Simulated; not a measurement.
Run report: SiF$_{5}$ (charge −1), single-point calculation

The run: single-point calculation of SiF$_{5}$, charge −1, multiplicity 3, SMILES F[Si-](F)(F)(F)F. Method and program: CCSD/6-31G*, UHF.

The run did not end well. The geometry is that of the parent species in another charge or spin state. The geometry comes from this level: PBE0-D4/def2-TZVPD.

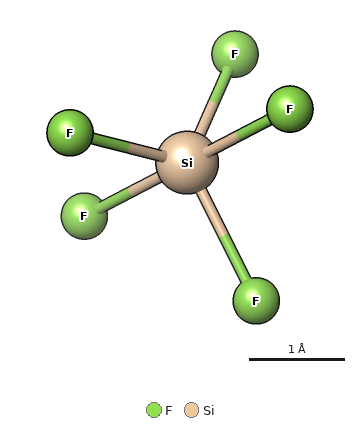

*The structure as given in the input (ball-and-stick view, seen at a tilt).*

Bond lengths as drawn: F–Si 1.63 to 1.67 Å.

### Outcome

```csv
quantity,value
outcome,stopped at the time limit
hardware,"1 thread of Arm Neoverse V2, 24 GiB of memory available, shared host"
wall time,4.6 min
peak memory,1.1 GiB
```

### What went wrong

The run was cut off by its time limit, so the output is incomplete.

### The input
```yaml
basis:
  gaussian:
    orbitals: 6-31G_st_-spherical.json
crystal:
  periodic: [false, false, false]
  atoms:
    - {symbol: F, position_ang: [-0.716900, -1.106000, 1.023500]}
    - {symbol: Si, position_ang: [-0.000000, -0.000000, -0.000000]}
    - {symbol: F, position_ang: [-1.466700, 0.583500, -0.396400]}
    - {symbol: F, position_ang: [0.651500, -1.218400, -0.860200]}
    - {symbol: F, position_ang: [0.716500, 1.105800, -1.024000]}
    - {symbol: F, position_ang: [0.815500, 0.635100, 1.257000]}
total_charge: -1
magnetization:
  spin_polarized: true
  initial_magnetization: 2
correlation:
  method: ccsd
  frozen_orbitals: {F: 1, Si: 5}
accuracy: high
scf:
  omitted_lower_state_checks: [cluster_reference, increment]
```

Command:
```bash
dft run molecule.yaml --threads 1 --pin off --max-ram 3480MiB --events-out events.jsonl --progress --plain --runs-dir runs
```

### Output
```
Functional definition: HF
  name "HF"
  exchange = exact_x
  correlation = 0
these checks for a lower state are left out or cut short: cluster_reference, increment
1915 factors; integrals over basis functions are off by at most 3.6e-9 eV
mean field evaluation 1: about -21385.3527 eV, gradient 1.8e1 eV
mean field evaluation 2: about -21385.3929 eV, gradient 1.8e1 eV
mean field evaluation 4: about -21386.9391 eV, gradient 3.3e0 eV
mean field evaluation 8: about -21387.1858 eV, gradient 2.0e0 eV
mean field evaluation 16: about -21388.8598 eV, gradient 2.2e-3 eV
mean field evaluation 32: about -21388.8407 eV, gradient 5.8e-1 eV
mean field evaluation 64: about -21385.3531 eV, gradient 1.8e1 eV
mean field evaluation 96: about -21389.0596 eV, gradient 5.5e-1 eV
mean field evaluation 128: about -21389.0637 eV, gradient 2.8e-3 eV
mean field evaluation 160: about -21389.0523 eV, gradient 7.0e-1 eV
mean field evaluation 192: about -21389.0637 eV, gradient 6.8e-4 eV
mean field evaluation 224: about -21389.0637 eV, gradient 4.2e-2 eV
mean field evaluation 256: about -21389.0637 eV, gradient 5.6e-2 eV
mean field evaluation 288: about -21389.0637 eV, gradient 4.4e-5 eV
mean field -21389.06374291 eV, -786.0335945238 hartree, gradient 2.2e-8 eV, S^2 2.006095; 22 other end points of the search recorded, 0 dependent functions left out
10 core orbitals not correlated: weight in the atoms' cores, before any rotation towards them, 1.000 or more for the frozen orbitals, at most 0.000 for the correlated occupied ones
reference -21389.06374291 eV, -786.0335945238 hartree; 21, 19 occupied and 57, 59 virtual orbitals, 1915 factors
second order -25.00094210 eV of doubles, -0.00000000 eV of singles
cycle   1  -24.70783892 eV  change    2.9e-1 eV  update   1.3e-1
cycle   2  -25.24952852 eV  change   -5.4e-1 eV  update   3.9e-2
cycle   3  -25.37044291 eV  change   -1.2e-1 eV  update   3.8e-2
cycle   4  -25.44148035 eV  change   -7.1e-2 eV  update   2.7e-2
cycle   5  -25.46176181 eV  change   -2.0e-2 eV  update   2.3e-2
cycle   6  -25.50102252 eV  change   -3.9e-2 eV  update   1.4e-2
cycle   7  -25.50777860 eV  change   -6.8e-3 eV  update   9.8e-3
cycle   8  -25.52518581 eV  change   -1.7e-2 eV  update   7.9e-3
cycle   9  -25.52885875 eV  change   -3.7e-3 eV  update   5.7e-3
cycle  10  -25.53203135 eV  change   -3.2e-3 eV  update   3.9e-3
cycle  11  -25.53214960 eV  change   -1.2e-4 eV  update   2.3e-3
cycle  12  -25.53491009 eV  change   -2.8e-3 eV  update   1.4e-3
cycle  13  -25.53432631 eV  change    5.8e-4 eV  update   6.7e-4
cycle  14  -25.53519016 eV  change   -8.6e-4 eV  update   3.9e-4
cycle  15  -25.53457093 eV  change    6.2e-4 eV  update   2.6e-4
cycle  16  -25.53472619 eV  change   -1.6e-4 eV  update   1.4e-4
cycle  17  -25.53466086 eV  change    6.5e-5 eV  update   9.2e-5
cycle  18  -25.53479084 eV  change   -1.3e-4 eV  update   6.5e-5
cycle  19  -25.53488655 eV  change   -9.6e-5 eV  update   5.5e-5
cycle  20  -25.53491003 eV  change   -2.3e-5 eV  update   4.0e-5
cycle  21  -25.53490837 eV  change    1.7e-6 eV  update   3.1e-5
cycle  22  -25.53490689 eV  change    1.5e-6 eV  update   2.3e-5
cycle  23  -25.53488955 eV  change    1.7e-5 eV  update   2.0e-5
cycle  24  -25.53489277 eV  change   -3.2e-6 eV  update   1.5e-5
cycle  25  -25.53489685 eV  change   -4.1e-6 eV  update   1.1e-5
cycle  26  -25.53489451 eV  change    2.3e-6 eV  update   7.7e-6
cycle  27  -25.53489342 eV  change    1.1e-6 eV  update   7.0e-6
cycle  28  -25.53489375 eV  change   -3.2e-7 eV  update   6.5e-6
```
